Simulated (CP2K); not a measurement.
**Core excitations of trimethylborane**

Wanted: line positions and strengths at the B K edge of trimethylborane.

Program: CP2K 2026.2. Level of theory: linear-response TDDFT with core-valence separation, all-electron GAPW. Results are calculated unless marked as measured.

## Step 1: Set-up

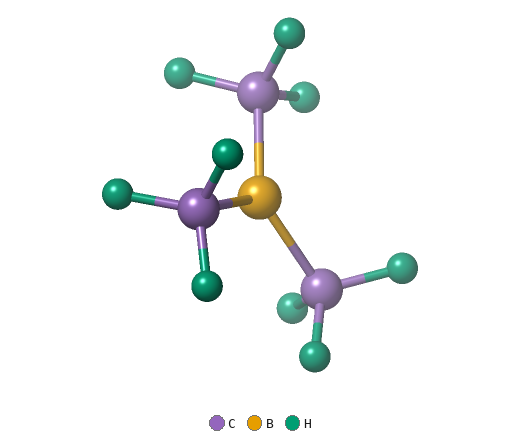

Start, viewed from a free direction; carbon purple, boron orange, hydrogen teal.

Bond lengths: C1–B2 1.592 Å, B2–C3 1.590 Å, B2–C4 1.593 Å, C1–H5 1.110 Å, C1–H6 1.110 Å, C1–H7 1.110 Å, C3–H8 1.110 Å, C3–H9 1.110 Å, C3–H10 1.110 Å, C4–H11 1.110 Å, C4–H12 1.110 Å, C4–H13 1.109 Å. Angles: C1–B2–C3 119.3°, C1–B2–C4 120.8°, C3–B2–C4 119.8°, B2–C1–H5 109.4°, B2–C1–H6 109.4°, B2–C1–H7 110.7°, H5–C1–H6 109.3°, H5–C1–H7 109.0°, H6–C1–H7 109.1°, B2–C3–H8 109.5°, B2–C3–H9 110.3°, B2–C3–H10 109.5°, H8–C3–H9 109.1°, H8–C3–H10 109.3°.

## Step 2: Geometry

The start structure is a rough guess, built from the bonding pattern.

Input file run.inp:

```
&GLOBAL
  PROJECT mol
  RUN_TYPE GEO_OPT
  PRINT_LEVEL LOW
  PREFERRED_DIAG_LIBRARY SCALAPACK
&END GLOBAL
&MOTION
  &GEO_OPT
    OPTIMIZER BFGS
    MAX_ITER 60
    MAX_FORCE 6.0E-4
    MAX_DR 6.0E-3
    RMS_DR 3.0E-3
  &END GEO_OPT
&END MOTION
&FORCE_EVAL
  &DFT
    BASIS_SET_FILE_NAME BASIS_MOLOPT_UZH
    POTENTIAL_FILE_NAME POTENTIAL_UZH
    CHARGE 0
    &MGRID
      CUTOFF 320
      REL_CUTOFF 40
    &END MGRID
    &SCF
      EPS_SCF 1.0E-6
      MAX_SCF 60
    &END SCF
    &XC
      &XC_FUNCTIONAL PBE
      &END XC_FUNCTIONAL
    &END XC
  &END DFT
  &SUBSYS
    &CELL
      ABC 12 12 12
      PERIODIC XYZ
    &END CELL
    &TOPOLOGY
      &CENTER_COORDINATES
      &END CENTER_COORDINATES
    &END TOPOLOGY
    &COORD
      C    -0.386100    1.520600    0.279700
      B    -0.008500   -0.000500   -0.000800
      C     1.519000   -0.442600    0.028600
      C    -1.139800   -1.078500   -0.308900
      H     0.105200    2.167500   -0.476100
      H    -0.033000    1.807300    1.291700
      H    -1.484300    1.668400    0.223900
      H     2.083700    0.127700   -0.737500
      H     1.609300   -1.527800   -0.185500
      H     1.945400   -0.232700    1.031200
      H    -0.964100   -1.520500   -1.311300
      H    -1.102400   -1.880700    0.456700
      H    -2.144400   -0.608000   -0.291600
    &END COORD
    &KIND C
      BASIS_SET TZV2P-MOLOPT-PBE-GTH-q4
      POTENTIAL GTH-PBE-q4
    &END KIND
    &KIND B
      BASIS_SET TZV2P-MOLOPT-PBE-GTH-q3
      POTENTIAL GTH-PBE-q3
    &END KIND
    &KIND H
      BASIS_SET TZV2P-MOLOPT-PBE-GTH-q1
      POTENTIAL GTH-PBE-q1
    &END KIND
  &END SUBSYS
&END FORCE_EVAL
```

Launch:

```bash
$ OMP_NUM_THREADS=2 cp2k.psmp -i run.inp -o run.out
```

Numbers of over 12 decimals in the logs are rounded to 6 here.

The program printed:

```text
 [... set-up and first SCF ...]
    13 DIIS/Diag.  0.32E-06    1.2     0.00000061       -25.2573805037 -3.30E-13
  *** SCF run converged in    13 steps ***
  Electronic density on regular grids:        -24.0000000000       -0.0000000000
  Core density on regular grids:               23.9999999977       -0.0000000023
  Total charge density on r-space grids:       -0.0000000023
  Total charge density g-space grids:          -0.0000000023
  Overlap energy of the core charge distribution:               1.98884e-06
[...]
Total charge density on r-space grids:       -0.0000000022
  Total charge density g-space grids:          -0.0000000022
  Overlap energy of the core charge distribution:               2.50708e-06
  Self energy of the core charge distribution:                -58.706281
  Core Hamiltonian energy:                                     19.061263
  Hartree energy:                                              23.917223
  Exchange-correlation energy:                                 -9.532574
  Total energy:                                               -25.260367
 ENERGY| Total FORCE_EVAL ( QS ) energy [hartree]            -25.260367
```

The job ended after 2.2 min (2 threads of Arm Neoverse V1, shared host; peak memory 0.99 GiB).

The optimisation converged. Bond lengths (Å): C1–B2 1.575, B2–C3 1.577, B2–C4 1.571, C–H 1.098 to 1.105.

## Step 3: B K edge, PBEh(45%), aug-cc-pVDZ

One atom of each bonding pattern is excited: B2 (bonded to 3 C).

Input file run.inp:

```
&GLOBAL
  PROJECT mol
  RUN_TYPE ENERGY
  PRINT_LEVEL LOW
  PREFERRED_DIAG_LIBRARY SCALAPACK
&END GLOBAL
&FORCE_EVAL
  &DFT
    BASIS_SET_FILE_NAME EMSL_BASIS_SETS
    POTENTIAL_FILE_NAME POTENTIAL
    AUTO_BASIS RI_XAS MEDIUM
    CHARGE 0
    &MGRID
      CUTOFF 300
      REL_CUTOFF 50
      NGRIDS 5
    &END MGRID
    &QS
      METHOD GAPW
    &END QS
    &POISSON
      PERIODIC NONE
      PSOLVER WAVELET
    &END POISSON
    &SCF
      SCF_GUESS ATOMIC
      EPS_SCF 1.0E-07
      MAX_SCF 60
    &END SCF
    &XC
      &XC_FUNCTIONAL
        &HYB_GGA_XC_PBEH
          _BETA 0.45
        &END HYB_GGA_XC_PBEH
      &END XC_FUNCTIONAL
      &HF
        FRACTION 0.45
        &MEMORY
          MAX_MEMORY 3600
        &END MEMORY
      &END HF
    &END XC
    &XAS_TDP
      &DONOR_STATES
        DEFINE_EXCITED BY_INDEX
        ATOM_LIST 2
        STATE_TYPES 1s
        N_SEARCH 4
        LOCALIZE
      &END DONOR_STATES
      TAMM_DANCOFF T
      N_EXCITED 30
      GRID B 150 200
      &KERNEL
        RI_REGION 3
        &XC_FUNCTIONAL
          &HYB_GGA_XC_PBEH
            _BETA 0.45
          &END HYB_GGA_XC_PBEH
        &END XC_FUNCTIONAL
        &EXACT_EXCHANGE
          FRACTION 0.45
        &END EXACT_EXCHANGE
      &END KERNEL
    &END XAS_TDP
    &LOCALIZE
    &END LOCALIZE
  &END DFT
  &SUBSYS
    &CELL
      ABC 13 13 13
      PERIODIC NONE
    &END CELL
    &TOPOLOGY
      &CENTER_COORDINATES
      &END CENTER_COORDINATES
    &END TOPOLOGY
    &COORD
      C    -0.385700    1.509041    0.280939
      B    -0.039899   -0.000907   -0.003214
      C     1.472064   -0.446617    0.025866
      C    -1.150377   -1.068497   -0.312698
      H     0.137904    2.162018   -0.438827
      H     0.006314    1.814657    1.266349
      H    -1.455357    1.754812    0.247666
      H     2.059118    0.137956   -0.703257
      H     1.644645   -1.512450   -0.178044
      H     1.925923   -0.209161    1.003254
      H    -0.948140   -1.550044   -1.285720
      H    -1.083806   -1.896012    0.415926
      H    -2.182690   -0.694795   -0.318239
    &END COORD
    &KIND C
      BASIS_SET aug-cc-pVDZ
      POTENTIAL ALL
    &END KIND
    &KIND B
      BASIS_SET aug-cc-pVDZ
      POTENTIAL ALL
    &END KIND
    &KIND H
      BASIS_SET aug-cc-pVDZ
      POTENTIAL ALL
    &END KIND
  &END SUBSYS
&END FORCE_EVAL
```

The program printed:

```text
[banner, memory and clock lines left out]
 [... set-up lines ...]
 [... banner ...]
 TOTAL NUMBERS AND MAXIMUM NUMBERS
  Total number of            - Atomic kinds:                                   3
                             - Atoms:                                         13
                             - Shell sets:                                    77
                             - Shells:                                        81
                             - Primitive Cartesian functions:                131
                             - Cartesian basis functions:                    181
                             - Spherical basis functions:                    173
  Maximum angular momentum of the orbital basis functions:                     2
 SCF PARAMETERS         Density guess:                                    ATOMIC
                        max_scf:                                              60
                        max_scf_history:                                       0
                        max_diis:                                              4
                        eps_scf:                                        1.00E-07
                        eps_scf_history:                                0.00E+00
                        eps_diis:                                       1.00E-01
                        eps_eigval:                                     1.00E-05
                        level_shift [a.u.]:                             0.000000
                        Mixing method:                           DIRECT_P_MIXING
                        No outer SCF
 Extrapolation method: initial_guess
 Number of electrons:                                                         32
 Number of occupied orbitals:                                                 16
 Number of molecular orbitals:                                                16
 Number of orbital functions:                                                173
 Number of independent orbital functions:                                    173
 SCF WAVEFUNCTION OPTIMIZATION
  Step     Update method      Time    Convergence         Total energy    Change
     1 P_Mix/Diag. 0.40E+00   13.0     0.50744221      -145.2367216079 -1.45E+02
     2 P_Mix/Diag. 0.40E+00    3.1     0.31423873      -144.7616937603  4.75E-01
     3 P_Mix/Diag. 0.40E+00    3.2     0.21221039      -144.5756388951  1.86E-01
     4 P_Mix/Diag. 0.40E+00    3.1     0.13965190      -144.5045213296  7.11E-02
     5 P_Mix/Diag. 0.40E+00    3.1     0.09095999      -144.4769870090  2.75E-02
     6 DIIS/Diag.  0.36E-02    3.2     0.06711190      -144.4660646466  1.09E-02
     7 DIIS/Diag.  0.31E-03    3.2     0.00056795      -144.4579582509  8.11E-03
     8 DIIS/Diag.  0.27E-03    3.2     0.00053112      -144.4579586836 -4.33E-07
     9 DIIS/Diag.  0.34E-03    3.2     0.00024959      -144.4579586965 -1.29E-08
    10 DIIS/Diag.  0.26E-04    3.1     0.00001762      -144.4579588638 -1.67E-07
    11 DIIS/Diag.  0.41E-05    3.1     0.00000192      -144.4579588650 -1.20E-09
    12 DIIS/Diag.  0.81E-06    3.2     0.00000061      -144.4579588650 -3.62E-11
    13 DIIS/Diag.  0.15E-06    3.2     0.00000013      -144.4579588650 -1.11E-12
    14 DIIS/Diag.  0.18E-07    3.2     0.00000002      -144.4579588650 -8.53E-14
  *** SCF run converged in    14 steps ***
  Electronic density on regular grids:        -24.4935869835        7.5064130165
  Core density on regular grids:               32.0000000000       -0.0000000000
  Hard and soft densities (Lebedev):         -165.2944952555     -157.7880816749
  Total Rho_soft + Rho1_hard - Rho1_soft      -32.0000005640
  Total charge density (r-space):              -0.0000005640
  Total Rho_soft + Rho0_soft (g-space):        -0.0000006335
  Overlap energy of the core charge distribution:               8.55832e-06
  Self energy of the core charge distribution:               -116.284843
  Core Hamiltonian energy:                                    -23.975259
  Hartree energy:                                              48.316547
  Exchange-correlation energy:                                 -5.804560
  Hartree-Fock Exchange energy:                               -10.190785
  GAPW| Exc from hard and soft atomic rho1:                    -7.560041
  GAPW| local Eh = 1 center integrals:                        -28.959027
  Total energy:                                              -144.457959
  !===========================================================================!
  !                              XAS TDP                                      !
  !    Starting TDDFPT driven X-rays absorption spectroscopy calculations     !
  !===========================================================================!
  # Create and initialize the XAS_TDP environment
 LOCALIZE| The spread relative to a set of orbitals is computed
 LOCALIZE| Orbitals to be localized: Those with index between          1 and        4
 LOCALIZE| Spread defined by the Berry phase operator
 LOCALIZE| Optimal unitary transformation generated by Jacobi algorithm
  XAS_TDP| Reference calculation: Restricted Closed-Shell Kohn-Sham
  XAS_TDP| Tamm-Dancoff Approximation (TDA): On
  XAS_TDP| Transition Dipole Representation: VELOCITY
  XAS_TDP| EPS_PGF_XAS: 1.0E-05 (= EPS_PGF_ORB)
  XAS_TDP| EPS_FILTER: 1.0E-10
  XAS_TDP| Radial Grid(s) Info: Kind,  na,  nr
                                   B, 150, 200
  XAS_TDP| RI Region's Radius:  3.00 Ang
  XAS_TDP| XC Kernel Functional(s) used for the kernel:
 [... set-up lines ...]
  XAS_TDP| Exact Exchange Kernel: Yes
  EXACT_EXCHANGE| Scale: 0.450
  EXACT_EXCHANGE| Potential : Coulomb
  EXACT_EXCHANGE| EPS_SCREENING: 1.0E-08
  XAS_TDP| Overlap matrix occupation:  1.00
  # Localizing core orbitals for better identification
    Spread Functional     sum_in -w_i ln(|z_in|^2)    sum_in w_i(1-|z_in|^2)
                          sum_in w_i(1-|z_in|^2)/n
    Initial Spread (Berry) :                 0.4735643912        0.4729399286
                                             0.1182349821
    Localization by iterative Jacobi rotation
    Localization  for spin   1 converged in      2 iterations
    Spread Functional     sum_in -w_i ln(|z_in|^2)    sum_in w_i(1-|z_in|^2)
                          sum_in w_i(1-|z_in|^2)/n
    Total Spread (Berry) :                   0.4411651344        0.4406168015
                                             0.1101542004
  # Diagonalize localized MOs wrt the KS matrix in the subspace of each excited
    atom for better donor state identification.
  # Assign the relevant subset of the    4  lowest energy MOs to excited atoms
                    Associated    Associated        Distance to   MO spread (Ang^2)
  Spin  MO index    atom index     atom kind    MO center (Ang)   -w_i ln(|z_ij|^2)
     1         4             2             B          2.110E-06           4.083E-02
  # Integrating the xc kernel on the atomic grids ...
      Excited atom, natoms in RI_REGION:
                 2                   13
  # Computing the RI 3-center Coulomb integrals ...
  # Computing the RI 3-center Exchange integrals for batch    1(/   1) of 1 atoms of kind: B
  # Start of calculations for donor state of type 1s for atom   2 of kind B
    The following localized MO(s) have been associated with the donor state(s)
    based on the overlap with the components of a minimal STO basis:
                                             Spin   MO index     overlap(sum)
                                                1          4          1.01472
    The next best overlap for spin 1 is 0.00000 for MO with index    1
    Mulliken population analysis retricted to the associated MO(s) yields:
                                                  Spin  MO index     charge
                                                     1         4      1.017
    Calculations done:
    First singlet XAS excitation energy (eV):                184.457614
  !===========================================================================!
  !     End of TDDFPT driven X-rays absorption spectroscopy calculations      !
  !===========================================================================!
 ENERGY| Total FORCE_EVAL ( QS ) energy [hartree]           -144.457959
```

It took 61 s on 2 threads; peak memory 1.8 GiB.

173 basis functions. The leading line of an atom is its first one with 35 % of the strongest within 2.5 eV of its lowest line over the strength cut. The first lines with a strength over 0.0015, states within 0.01 eV together:

| atom | energy (eV) | states | strength, one atom |
| --- | --- | --- | --- |
| B2 (bonded to 3 C) | 184.46 | 1 | 0.0800 |
|  | 190.15 | 1 | 0.0031 |
|  | 190.25 | 1 | 0.0019 |
|  | 191.12 | 1 | 0.0018 |
|  | 191.96 | 1 | 0.0083 |
|  | 192.21 | 2 | 0.0049 |
|  | 192.37 | 1 | 0.0042 |

On this uncorrected scale the thresholds (GW2X ionisation energy less its shift, from the run below) lie at B2 190.4 eV; lines above them are discretised continuum.

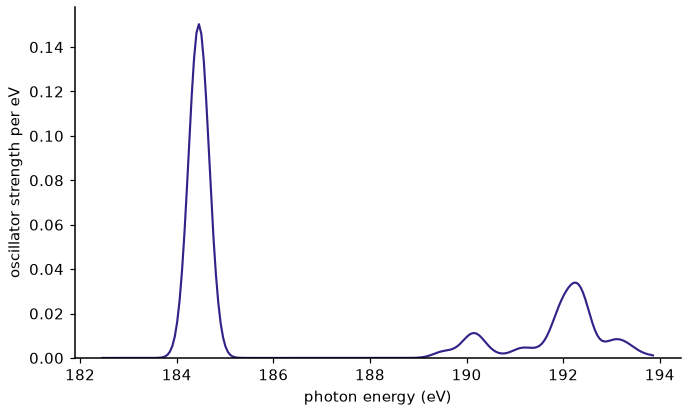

The B K spectrum of all atoms, Gaussian full width 0.5 eV.

## Step 4: GW2X correction, B K edge

Changed: GW2X switched on. The orbitals of the earlier run with this functional and basis are copied in, so most of the SCF is skipped.

Changes to run.inp since step 3:

```diff
@@ -25,3 +25,3 @@
     &SCF
-      SCF_GUESS ATOMIC
+      SCF_GUESS RESTART
       EPS_SCF 1.0E-07
@@ -64,2 +64,4 @@
       &END KERNEL
+      &GW2X
+      &END GW2X
     &END XAS_TDP
```

The program printed:

```text
 [... SCF ...]
 Total energy:                                              -144.457959
 [...]
  # Start of calculations for donor state of type 1s for atom   2 of kind B
    The following localized MO(s) have been associated with the donor state(s)
    based on the overlap with the components of a minimal STO basis:
                                             Spin   MO index     overlap(sum)
                                                1          4          1.01472
    The next best overlap for spin 1 is 0.00000 for MO with index    1
    Mulliken population analysis retricted to the associated MO(s) yields:
                                                  Spin  MO index     charge
                                                     1         4      1.017
    - GW2X correction for donor MO with spin  1 and MO index    4:
                             iteration                convergence (eV)
                                     1                        8.066035
                                     2                        0.559749
                                     3                        0.001518
      Final GW2X shift for this donor MO (eV):   6.852823
    Calculations done:
    First singlet XAS excitation energy (eV):                191.310438
    Ionization potentials for XPS (GW2X):                    197.207629
  !===========================================================================!
  !     End of TDDFPT driven X-rays absorption spectroscopy calculations      !
  !===========================================================================!
 ENERGY| Total FORCE_EVAL ( QS ) energy [hartree]           -143.548762
```

Wall time 22 s (2 threads); peak memory 1.7 GiB; 38 s of CPU time.

The closing ENERGY line (-143.549 Ha) differs from the SCF total energy (-144.458 Ha); it is printed after the GW2X step and isn't used here.

Against PBEh(45%) in aug-cc-pVDZ, the leading line moves by +6.85 eV, to 191.31 eV.

| atom | GW2X shift (eV) | core ionisation energy (eV) | leading line (eV) | term value (eV) |
| --- | --- | --- | --- | --- |
| B2 | 6.85 | 197.21 | 191.31 | 5.90 |

## Step 5: Another functional, B K edge

Changed: functional from PBEh(45%) to PBE0.

Changes to run.inp since step 3:

```diff
@@ -32,3 +32,2 @@
         &HYB_GGA_XC_PBEH
-          _BETA 0.45
         &END HYB_GGA_XC_PBEH
@@ -36,3 +35,3 @@
       &HF
-        FRACTION 0.45
+        FRACTION 0.25
         &MEMORY
@@ -57,3 +56,2 @@
           &HYB_GGA_XC_PBEH
-            _BETA 0.45
           &END HYB_GGA_XC_PBEH
@@ -61,3 +59,3 @@
         &EXACT_EXCHANGE
-          FRACTION 0.45
+          FRACTION 0.25
         &END EXACT_EXCHANGE
```

The program printed:

```text
 [... SCF ...]
 Total energy:                                              -144.424181
 [...]
  # Start of calculations for donor state of type 1s for atom   2 of kind B
    The following localized MO(s) have been associated with the donor state(s)
    based on the overlap with the components of a minimal STO basis:
                                             Spin   MO index     overlap(sum)
                                                1          4          1.01842
    The next best overlap for spin 1 is 0.00000 for MO with index    1
    Mulliken population analysis retricted to the associated MO(s) yields:
                                                  Spin  MO index     charge
                                                     1         4      1.021
    Calculations done:
    First singlet XAS excitation energy (eV):                180.786462
  !===========================================================================!
  !     End of TDDFPT driven X-rays absorption spectroscopy calculations      !
  !===========================================================================!
 ENERGY| Total FORCE_EVAL ( QS ) energy [hartree]           -144.424181
```

The job ended after 58 s (2 threads; peak memory 1.8 GiB; 1.7 min of CPU time).

Against PBEh(45%) in aug-cc-pVDZ, the leading line moves by -3.67 eV, to 180.79 eV; the strength of B2's goes from 0.0800 to 0.0659. The next line of B2 over the strength cut lies 4.87 eV higher, against 5.69.

(Continued in part 2 of 2.)

[Banner, clock and machine lines of the logs are left out without a mark of their own.]

[Logs are printed without paths, hosts, clocks, repeated set-up lines and the standing remarks that a program may print on its own settings, such as how far it seeks lower states.]

[Hosts, paths, dates, database ids (printed as entryN), source tags and the programs' standing remarks are cut or masked in the printed files.]
